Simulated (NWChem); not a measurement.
## Run report: C₃H₅NO, single-point calculation

System: C₃H₅NO.
Method: PBE0/6-311+G**, RKS, dispersion D3(BJ) (NWChem 7.3.0).

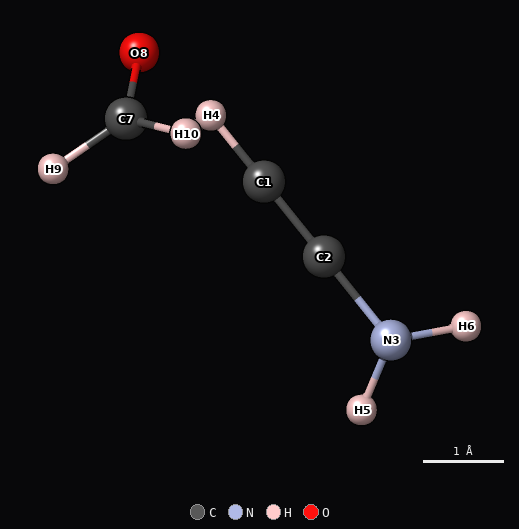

Figure 1. The input geometry (ball-and-stick view, seen at a tilt; atoms are numbered from 1 in the order of the input).

Input
```
START c3h5no
TITLE "C3H5NO PBE0"
memory 2200 mb

GEOMETRY units au noautosym nocenter noautoz
C  -2.22178880 -0.88253989 -1.32148548
C  -0.35927473 -0.26894582 -0.17574453
N   1.73208517  0.29853893  1.14763068
H  -3.86906306 -1.41676547 -2.33778019
H   3.25255881  0.75812033  0.09316350
H   1.46544482  1.51155413  2.59421602
C  -3.38383809 -6.91395987 -2.29841719
O  -5.08440262 -5.43339725 -2.43511998
H  -2.31869395 -7.54189696 -3.98974097
H  -2.77623444 -7.74256698 -0.47237484
END

BASIS spherical bse
* library 6-311+G**
END

DFT
xc pbe0
disp vdw 4
grid fine
convergence energy 1e-08
maxiter 100
mulliken
print low
END

TASK dft energy
```

Launched with:
```bash
nwchem c3h5no.nw > c3h5no.out
```

Log
```
Northwest Computational Chemistry Package (NWChem) 7.3.0
             --------------------------------------------------------

           Job information
           ---------------

    nwchem branch   = 7.3.0
    use scalapack   = T
    input           = c3h5no.nw
    prefix          = c3h5no.
    data base       = ./c3h5no.db
    status          = startup
    nproc           =        1

           Memory information
           ------------------

    heap     =     72089600 doubles =      550.0 Mbytes
    stack    =     72089597 doubles =      550.0 Mbytes
    global   =    144179200 doubles =     1100.0 Mbytes (distinct from heap & stack)
    total    =    288358397 doubles =     2200.0 Mbytes
    verify   = yes
    hardfail = no

           Directory information
           ---------------------

  0 permanent = .
  0 scratch   = .

                                NWChem Input Module
                                -------------------

                                    C3H5NO PBE0
                                    -----------

                             Geometry "geometry" -> ""
                             -------------------------

 Output coordinates in a.u. (scale by  1.000000000 to convert to a.u.)

  No.       Tag          Charge          X              Y              Z
 ---- ---------------- ---------- -------------- -------------- --------------
    1 C                    6.0000    -2.22178880    -0.88253989    -1.32148548
    2 C                    6.0000    -0.35927473    -0.26894582    -0.17574453
    3 N                    7.0000     1.73208517     0.29853893     1.14763068
    4 H                    1.0000    -3.86906306    -1.41676547    -2.33778019
    5 H                    1.0000     3.25255881     0.75812033     0.09316350
    6 H                    1.0000     1.46544482     1.51155413     2.59421602
    7 C                    6.0000    -3.38383809    -6.91395987    -2.29841719
    8 O                    8.0000    -5.08440262    -5.43339725    -2.43511998
    9 H                    1.0000    -2.31869395    -7.54189696    -3.98974097
   10 H                    1.0000    -2.77623444    -7.74256698    -0.47237484

      Atomic Mass
      -----------

      C                 12.000000
      N                 14.003070
      H                  1.007825
      O                 15.994910

 Effective nuclear repulsion energy (a.u.)     138.0804252935

            Nuclear Dipole moment (a.u.)
            ----------------------------
        X                 Y               Z
 ---------------- ---------------- ----------------
   -68.5860223100  -104.2016339200   -38.3339447600

            XYZ format geometry
            -------------------
    10
 geometry
 C                    -1.17572009    -0.46702003    -0.69930005
 C                    -0.19012001    -0.14232001    -0.09300001
 N                     0.91658007     0.15798001     0.60730005
 H                    -2.04742015    -0.74972005    -1.23710009
 H                     1.72118012     0.40118003     0.04930000
 H                     0.77548006     0.79988006     1.37280010
 C                    -1.79065013    -3.65871026    -1.21627009
 O                    -2.69055019    -2.87523021    -1.28861009
 H                    -1.22700009    -3.99100029    -2.11128015
 H                    -1.46912010    -4.09719029    -0.24997002

 ==============================================================================
                                internuclear distances
 ------------------------------------------------------------------------------
       center one      |      center two      | atomic units |       a.u.
 ------------------------------------------------------------------------------
    2 C                |   1 C                |     2.27116  |     2.27116
    3 N                |   2 C                |     2.53912  |     2.53912
    4 H                |   1 C                |     2.00793  |     2.00793
    5 H                |   3 N                |     1.90656  |     1.90656
    6 H                |   3 N                |     1.90660  |     1.90660
    8 O                |   7 C                |     2.25891  |     2.25891
    9 H                |   7 C                |     2.09509  |     2.09509
   10 H                |   7 C                |     2.09528  |     2.09528
 ------------------------------------------------------------------------------
                         number of included internuclear distances:          8
 ==============================================================================

 ==============================================================================
                                 internuclear angles
 ------------------------------------------------------------------------------
        center 1       |       center 2       |       center 3       |  degrees
 ------------------------------------------------------------------------------
    2 C                |   1 C                |   4 H                |   179.75
    1 C                |   2 C                |   3 N                |   177.15
    2 C                |   3 N                |   5 H                |   114.99
    2 C                |   3 N                |   6 H                |   114.99
    5 H                |   3 N                |   6 H                |   112.20
    8 O                |   7 C                |   9 H                |   122.03
    8 O                |   7 C                |  10 H                |   122.02
    9 H                |   7 C                |  10 H                |   115.95
 ------------------------------------------------------------------------------
                            number of included internuclear angles:          8
 ==============================================================================

 Summary of "ao basis" -> "" (spherical)
 ------------------------------------------------------------------------------
       Tag                 Description            Shells   Functions and Types
 ---------------- ------------------------------  ------  ---------------------
 *                         6-311+G**                  on all atoms

                                 NWChem DFT Module
                                 -----------------

                                    C3H5NO PBE0

                      Basis "ao basis" -> "ao basis" (spherical)
                      -----
  [basis functions not shown]

 Summary of "ao basis" -> "ao basis" (spherical)
 ------------------------------------------------------------------------------
       Tag                 Description            Shells   Functions and Types
 ---------------- ------------------------------  ------  ---------------------
 C                         6-311+G**                10       22   5s4p1d
 N                         6-311+G**                10       22   5s4p1d
 H                         6-311+G**                 4        6   3s1p
 O                         6-311+G**                10       22   5s4p1d

  Caching 1-el integrals
   Time after variat. SCF:      0.8

     ---------------------------------------------
      Total Density - Mulliken Population Analysis
     ---------------------------------------------

    Atom       Charge   Shell Charges
 -----------   ------   -------------------------------------------------------
    1 C    6     6.17   1.10  0.89  0.64  0.84  1.47  0.60  0.85 -0.29  0.03  0.04
    2 C    6     6.16   1.10  0.89  0.55  0.80  1.32  0.51  0.52  0.26  0.10  0.09
    3 N    7     7.58   1.09  0.90  0.77  0.87  1.91  0.70  1.35 -0.06  0.02  0.02
    4 H    1     0.78   0.22  0.43  0.10  0.03
    5 H    1     0.66   0.22  0.34  0.07  0.04
    6 H    1     0.66   0.22  0.34  0.07  0.04
    7 C    6     5.65   1.10  0.89  0.46  0.80  1.14  0.52  0.55  0.04  0.04  0.10
    8 O    8     8.60   1.08  0.91  1.01  1.05  2.24  0.81  1.52 -0.05  0.00  0.01
    9 H    1     0.87   0.24  0.48  0.13  0.02
   10 H    1     0.87   0.24  0.48  0.13  0.02
   Time prior to 1st pass:      0.8

           Memory utilization after 1st SCF pass:
           Heap Space remaining (MW):       36.82            36822048
          Stack Space remaining (MW):       72.09            72088604

   convergence    iter        energy       DeltaE   RMS-Dens  Diis-err    time
 ---------------- ----- ----------------- --------- --------- ---------  ------
 d= 0,ls=0.0,diis     1   -246.8489993789 -3.85D+02  2.09D-02  1.14D+00     5.3
 d= 0,ls=0.0,diis     2   -246.6044357939  2.45D-01  7.79D-03  3.69D+00     9.4
 d= 0,ls=0.0,diis     3   -246.9676551868 -3.63D-01  4.82D-03  6.75D-02    13.5
 d= 0,ls=0.0,diis     4   -246.9731091196 -5.45D-03  1.18D-03  7.28D-03    17.6
 d= 0,ls=0.0,diis     5   -246.9738259133 -7.17D-04  1.80D-04  1.03D-03    21.9
  Resetting Diis
 d= 0,ls=0.0,diis     6   -246.9739202876 -9.44D-05  7.24D-05  2.28D-04    26.3
 d= 0,ls=0.0,diis     7   -246.9739479810 -2.77D-05  3.52D-05  2.66D-06    30.7
 d= 0,ls=0.0,diis     8   -246.9739475556  4.25D-07  1.08D-05  7.45D-06    35.0
 d= 0,ls=0.0,diis     9   -246.9739482388 -6.83D-07  2.60D-06  1.82D-07    39.3
 d= 0,ls=0.0,diis    10   -246.9739482539 -1.52D-08  2.11D-06  1.16D-08    43.6
 d= 0,ls=0.0,diis    11   -246.9739482551 -1.17D-09  1.02D-06  1.76D-09    47.9

         Total DFT energy =     -246.973948255114
      One electron energy =     -607.900206446680
           Coulomb energy =      256.122766516130
    Exchange-Corr. energy =      -33.272439838753
 Nuclear repulsion energy =      138.080425293499

    Dispersion correction =       -0.004493779311

 Numeric. integr. density =       38.000001160485

     Total iterative time =     47.0s

     ---------------------------------------------
      Total Density - Mulliken Population Analysis
     ---------------------------------------------

    Atom       Charge   Shell Charges
 -----------   ------   -------------------------------------------------------
    1 C    6     5.84   1.10  0.88  0.64  0.76  1.39  0.57  0.77 -0.35  0.03  0.04
    2 C    6     6.33   1.10  0.88  0.64  0.76  1.41  0.51  0.48  0.36  0.09  0.08
    3 N    7     7.53   1.10  0.90  0.80  0.83  1.84  0.76  1.28 -0.05  0.05  0.03
    4 H    1     0.83   0.26  0.48  0.05  0.03
    5 H    1     0.74   0.27  0.41  0.02  0.05
    6 H    1     0.74   0.27  0.41  0.02  0.05
    7 C    6     6.03   1.10  0.89  0.61  0.80  1.39  0.47  0.57  0.06  0.03  0.12
    8 O    8     8.21   1.08  0.91  0.95  1.02  2.01  0.86  1.35 -0.01  0.01  0.02
    9 H    1     0.88   0.27  0.51  0.07  0.02
   10 H    1     0.87   0.27  0.51  0.07  0.02

     -------------------------------------------
      Total Density - Lowdin Population Analysis
     -------------------------------------------

    Atom       Charge   Shell Charges
 -----------   ------   -------------------------------------------------------
    1 C    6     6.12   1.05  0.92  0.62  0.51  1.39  0.33  1.01  0.06  0.16  0.07
    2 C    6     6.08   1.05  0.92  0.63  0.51  1.40  0.28  0.92  0.06  0.14  0.17
    3 N    7     7.08   1.04  0.94  0.79  0.59  1.72  0.38  1.27  0.08  0.24  0.05
    4 H    1     0.92   0.26  0.41  0.16  0.09
    5 H    1     0.89   0.27  0.38  0.11  0.13
    6 H    1     0.89   0.27  0.38  0.11  0.13
    7 C    6     5.89   1.05  0.92  0.59  0.52  1.32  0.30  0.76  0.07  0.10  0.25
    8 O    8     8.20   1.03  0.95  0.95  0.84  1.97  0.58  1.39  0.15  0.31  0.03
    9 H    1     0.96   0.27  0.45  0.17  0.07
   10 H    1     0.96   0.27  0.45  0.17  0.07

 Task  times  cpu:       47.9s     wall:       47.9s
 Total times  cpu:       47.9s     wall:       47.9s
```

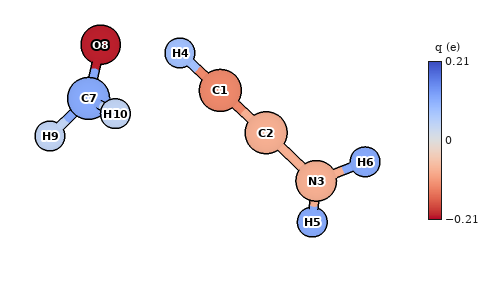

Figure 2. Löwdin charges, as the colour of each atom (ball-and-stick view, seen at a tilt; atoms are numbered from 1 in the order of the input). By element: C −0.12 to +0.11, N −0.08, H +0.04 to +0.11 and O −0.20 e.

Results in brief

```csv
quantity,value
outcome,converged
total energy,−246.973948 hartree
dispersion energy,−0.004494 hartree
hardware,"1 thread of Intel Xeon @ 3.00GHz (Skylake/Cascade Lake), 16 GiB of memory available, shared host"
wall time,49 s
peak memory,0.12 GiB
```
